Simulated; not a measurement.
# Thickness series of a ZrB2/Be2C/TiC junction, part 2 of 7

How fast does the current through ZrB2/Be2C/TiC fall with each added layer? The lower electrode is ZrB2 AlB2(0001), the upper one TiC rock salt(111); the barrier is Be2C fluorite(111) (whole trilayers). In the first transport cell, after relaxation, the nearest pair of electrode and barrier is B–C at 1.84 Å, along the normal, at the lower face and C–Be at 1.81 Å, along the normal, at the upper one. All share a net of side 3.18 Å, which strains the lower electrode by +0.0 %, the upper one by +3.9 % and the barrier by +3.9 %, against typed lattice constants near PBE's. The first steps treat the bulk electrodes alone.

PBE DFT, plane waves, PAW files (the session's first sound run).

So far: Starting point; The strained electrode, 3 atoms, electrode ZrB2 AlB2(0001).

### 3. Layer spacing of the electrode, 6 atoms, electrode TiC rock salt(111)

System of this step: TiC. It takes space group R-3m (No. 166, trigonal). Conventional cell: a = 3.180 Å, b = 3.180 Å, c = 7.297 Å, α = 90.00°, β = 90.00°, γ = 120.00°. Ti has 6 C at 2.20 Å nearest. C has 6 Ti at 2.20 Å nearest. Farther neighbours are not listed.

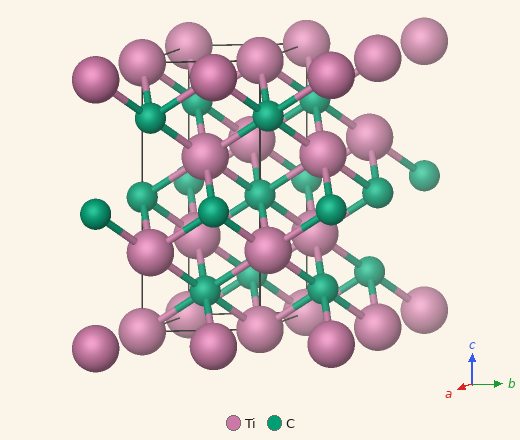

The cell of this step (titanium pink, carbon teal). Bonds to atoms that aren't drawn are left out. 2×2×1 cells are drawn. Some periodic images of atoms are drawn too.

The electrode is held to the junction's net and relaxed along the normal; its spacing is used for the ideal lead layers.

input.yaml

```yaml
crystal:
  lattice:
    - [3.18, 0.0, 0.0]
    - [-1.59, 2.753960784, 0.0]
    - [0.0, 0.0, 7.2970618271]
  atoms:
    - { symbol: Ti, position: [0.0, 0.0, 0.0] }
    - { symbol: C, position: [0.3333333333, 0.6666666667, 0.1666666667] }
    - { symbol: Ti, position: [0.6666666667, 0.3333333333, 0.3333333333] }
    - { symbol: C, position: [0.0, 0.0, 0.5] }
    - { symbol: Ti, position: [0.3333333333, 0.6666666667, 0.6666666667] }
    - { symbol: C, position: [0.6666666667, 0.3333333333, 0.8333333333] }
kpoints:
  mp_grid: { grid: [12, 12, 4] }
scf:
  occupations: { method: fermi_dirac, width: 0.1 }
  max_iter: 150
hamiltonian:
  xc: pbe
relax:
  f_tol: 0.01
  max_steps: 40
  cell: { fix: [a, b, angles] }
```

The run is started by

```sh
$ dft run input.yaml --threads 4 --pin off --max-ram 10240MiB --backend cpu --events-out ev --progress --plain --runs-dir out
```

Numbers of over 12 decimals in the logs are rounded to 6 here.

The program printed:

```text
[...]
Crystal: 6 atoms, lattice volume = 63.905 Å³
Basis set: ecut = 420 eV, 1249 PW (Γ), exchange–correlation on 48×48×100 points (8 copies of the dense FFT grid, shifted against one another)
Bands: 30, of which v1, the nominal top of the filled ones, is band 24 counted from 1 (23 counted from 0)
Symmetry: 36 space group operations
[...]
k-points: 69 of 576
[...]
SCF iter   1: F=—  HF=-8256.561638 eV  |F-HF|=—  |Δ(HF+E_count)|=         —  Δρ=3.90e-3  dr2=6.52e-3  ethr=1.77e-3  ⟨swp⟩=4.0  Hψ=7797  notcnv=0
[...]
SCF iter   6: F=-8256.560446 eV  HF=-8256.560446 eV  |F-HF|=3.59e-9  |Δ(HF+E_count)|=   3.20e-9  Δρ=8.35e-6  dr2=2.93e-8  ethr=2.08e-10  ⟨swp⟩=4.0  Hψ=6131  notcnv=0
SCF 1 converged in 6 iterations: F = -8256.560446 eV  dr2 = 2.93e-8
[...]
relax step   1: F+E_penalty+E_count = -8256.56044644 eV  Δ(F+E_penalty+E_count) = +0.000e0 eV  max|allowed force component| = 2.158e-26 eV/Å  Δτ_max = 0.0000 Å  P = -10.504 GPa  Ω = 63.905 Å³  fix = [a, b, alpha, beta, gamma]  reactions: a -16.922, b -16.922 GPa  (6 SCF iters, dr2 threshold 1.00e-7 eV, accepted)
Crystal: 6 atoms, lattice volume = 64.419 Å³
Basis set: ecut = 420 eV, 1285 PW (Γ), exchange–correlation on 48×48×100 points (8 copies of the dense FFT grid, shifted against one another)
[...]
SCF iter   5: F=-8256.561941 eV  HF=-8256.561941 eV  |F-HF|=5.46e-8  |Δ(HF+E_count)|=   2.90e-7  Δρ=1.37e-5  dr2=1.22e-7  ethr=1.25e-9  ⟨swp⟩=4.0  Hψ=6182  notcnv=0
SCF 2 converged in 5 iterations: F = -8256.561941 eV  dr2 = 1.22e-7
relax step   2: F+E_penalty+E_count = -8256.56194125 eV  Δ(F+E_penalty+E_count) = -1.495e-3 eV  max|allowed force component| = 6.582e-26 eV/Å  Δτ_max = 0.0000 Å  P = -12.153 GPa  Ω = 64.419 Å³  energy of the carried Pulay correction = -7.978e-4 eV  fix = [a, b, alpha, beta, gamma]  reactions: a -17.784, b -17.784 GPa  (5 SCF iters, dr2 threshold 6.00e-7 eV, accepted)
Crystal: 6 atoms, lattice volume = 64.277 Å³
[...]
SCF iter   4: F=-8256.562560 eV  HF=-8256.562561 eV  |F-HF|=4.89e-8  |Δ(HF+E_count)|=   2.75e-7  Δρ=1.81e-5  dr2=1.51e-7  ethr=1.25e-9  ⟨swp⟩=4.0  Hψ=6333  notcnv=0
SCF 3 converged in 4 iterations: F = -8256.562560 eV  dr2 = 1.51e-7
relax step   3: F+E_penalty+E_count = -8256.56256047 eV  Δ(F+E_penalty+E_count) = -6.192e-4 eV  max|allowed force component| = 4.577e-26 eV/Å  Δτ_max = 0.0000 Å  P = -11.704 GPa  Ω = 64.277 Å³  energy of the carried Pulay correction = -5.779e-4 eV  fix = [a, b, alpha, beta, gamma]  reactions: a -17.553, b -17.553 GPa  (4 SCF iters, dr2 threshold 6.00e-7 eV, accepted)
[...]
SCF iter   5: F=-8256.563110 eV  HF=-8256.563110 eV  |F-HF|=1.18e-10  |Δ(HF+E_count)|=   8.76e-9  Δρ=3.44e-7  dr2=2.08e-11  ethr=1.00e-12  ⟨swp⟩=3.0  Hψ=7339  notcnv=0
SCF 4 converged in 5 iterations: F = -8256.563110 eV  dr2 = 2.08e-11
relax step   4: F+E_penalty+E_count = -8256.56310991 eV  Δ(F+E_penalty+E_count) = -5.494e-4 eV  max|allowed force component| = 5.590e-26 eV/Å  Δτ_max = 0.0000 Å  P = -11.694 GPa  Ω = 64.277 Å³  fix = [a, b, alpha, beta, gamma]  reactions: a -17.548, b -17.548 GPa  stress off target by 1.44e-2 GPa on what of the cell is left free  SCF on the basis re-selected at this cell (its energy is not comparable with the rows above)  (5 SCF iters)
basis re-selected at this cell: Δ(F+E_penalty+E_count) = -5.494e-4 eV, ΔP = +0.011 GPa vs the last step (what re-selecting the basis moved, of the pressure what is left beyond the Pulay correction that the steps carried, after the strain that the cell walked since its last selection, with what the two solves' SCF thresholds leave and, on support functions, any second-order correction that the steps lacked; it is no m [...]
SCF converged after 5 iterations
Free energy (F): -8256.563110 eV
[...]
Internal energy: -8256.531186 eV  (E = F + TS)
E sigma→0 (E₀):  -8256.547148 eV
Entropy (-TS):   -0.031924 eV (-5.321 meV/atom)
Fermi energy:    13.851035 eV
[...]
--- Stress (GPa, compression-positive) ---
      -17.547502       0.000000       0.000000
       -0.000000     -17.547502      -0.000000
       -0.000000      -0.000000       0.014360
  P = ⅓ Tr σ = -11.6935 GPa (-116.935 kbar)
--- Relaxed structure (3 steps of the walk, 3 accepted, 1 SCFs on fresh bases) ---
[...]
cell:  # Å, volume = 64.2768 Å³
    - [3.180000, 0, 0]
    - [-1.590000, 2.753961, 0]
    - [0, 0, 7.339552]
  atoms:
    - { symbol: Ti, position: [0, 0, 0] }
    - { symbol: C, position: [0.333333, 0.666667, 0.166667] }
    - { symbol: Ti, position: [0.666667, 0.333333, 0.333333] }
    - { symbol: C, position: [0, 0, 0.5] }
    - { symbol: Ti, position: [0.333333, 0.666667, 0.666667] }
    - { symbol: C, position: [0.666667, 0.333333, 0.833333] }
```

Elapsed: 4.8 s, on 4 threads of Arm Neoverse V2, shared host; peak memory 0.45 GiB.

Relaxation path:

| step | energy less that of the first step (eV) | largest force component (eV/Å) | pressure (GPa) | volume (Å³) |
| --- | --- | --- | --- | --- |
| 1 | 0.0000 | 0.0000 | -10.50 | 63.90 |
| 2 | -0.0015 | 0.0000 | -12.15 | 64.42 |
| 3 | -0.0021 | 0.0000 | -11.70 | 64.28 |
| 4* | -0.0027 | 0.0000 | -11.69 | 64.28 |

Relaxation steps marked * repeat the geometry before them on a plane-wave basis chosen anew for their cell, so energy and pressure can jump there.

The run keeps the 36 symmetry operations that it works with, so distortions that break them were not tested.

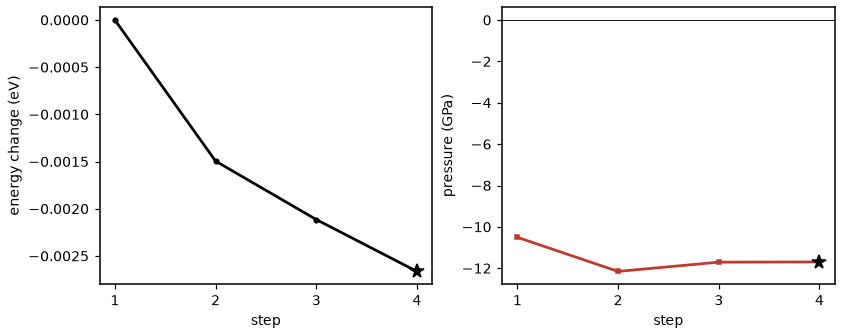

Energy and pressure along the relaxation. Stars mark steps on a basis chosen anew.

| conventional cell, symmetrised | before | after | change |
| --- | --- | --- | --- |
| a (Å) | 3.180 | 3.180 | -0.0 % |
| b (Å) | 3.180 | 3.180 | -0.0 % |
| c (Å) | 7.297 | 7.340 | +0.6 % |
| volume (Å³/atom) | 10.65 | 10.71 | +0.6 % |

The relaxed structure:

```xyz
6
Lattice="3.1800 0.0000 0.0000 -1.5900 2.7540 0.0000 0.0000 0.0000 7.3396" Properties=species:S:1:pos:R:3 pbc="T T T"
Ti    0.0000    0.0000    0.0000
C     0.0000    1.8360    1.2233
Ti    1.5900    0.9180    2.4465
C     0.0000    0.0000    3.6698
Ti    0.0000    1.8360    4.8930
C     1.5900    0.9180    6.1163
```

This step gave:

```
free energy  : -8256.5631 eV
Fermi energy : 13.85 eV
pressure     : -11.69 GPa
```

The cell grew by 0.6 % in volume.

[end of part 2 of 7]

[Logs are printed without paths, hosts, clocks, repeated set-up lines and the standing remarks that a program may print on its own settings, such as how far it seeks lower states.]

[Hosts, paths, dates, database ids (printed as entryN), source tags and the programs' standing remarks are cut or masked in the printed files.]
